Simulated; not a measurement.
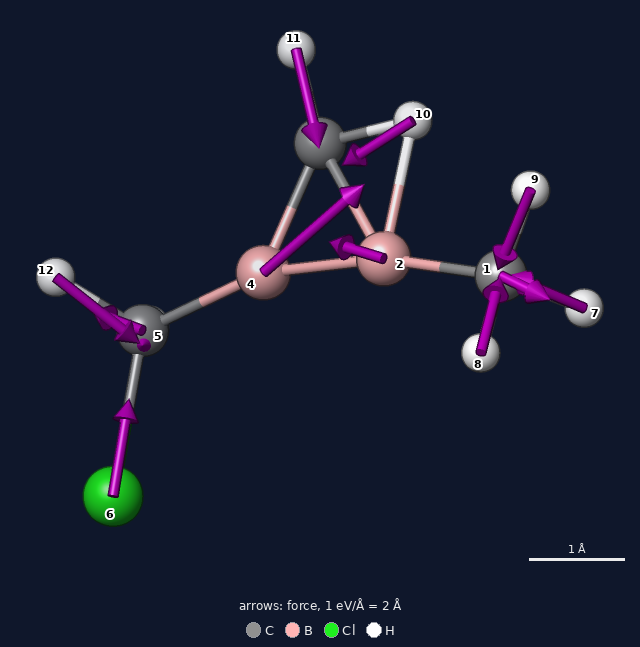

Starting geometry of C3H7B2Cl with the computed forces as purple arrows. The picture is a ball-and-stick view, seen at a tilt.

The start comes from PBE-D4/def2-SVP.

All numbers below come from RKS PBE0-D4/def2-TZVP. Set-up: force threshold 0.005 eV/Å; at most 150 steps.

What follows when this structure is relaxed?

It isn't relaxed: the largest force vector, on a B atom, is 0.76 eV/Å. The final displacements have little in common with the starting forces (cosine between the two patterns 0.17). Over 26 accepted moves (29 points after the start) the energy falls by 5.77 kJ/mol. Largest force component: 0.64 eV/Å at the start, 0.0039 eV/Å at the end. The line search rejected the trial steps at points 10, 12, 19 of the run, counted from 0. The forces were under the threshold at step 17 (counted from 0), but the run went on from there. The largest moves after the best rigid fit, 0.38 Å, are those of H atoms. Largest moves by element: H 0.38 Å, Cl 0.14 Å, C 0.08 Å, B 0.02 Å. Near-neighbour distances that change, for instance: B–H 1.524 → 1.496 Å, C–Cl 1.820 → 1.795 Å, B–B 1.564 → 1.542 Å, B–C 1.487 → 1.466 Å. Among the angles between lasting bonds that change: B–C–H 115.8° → 112.7°. Cost: 2.5 min on 4 threads of Arm Neoverse V1 (shared host).
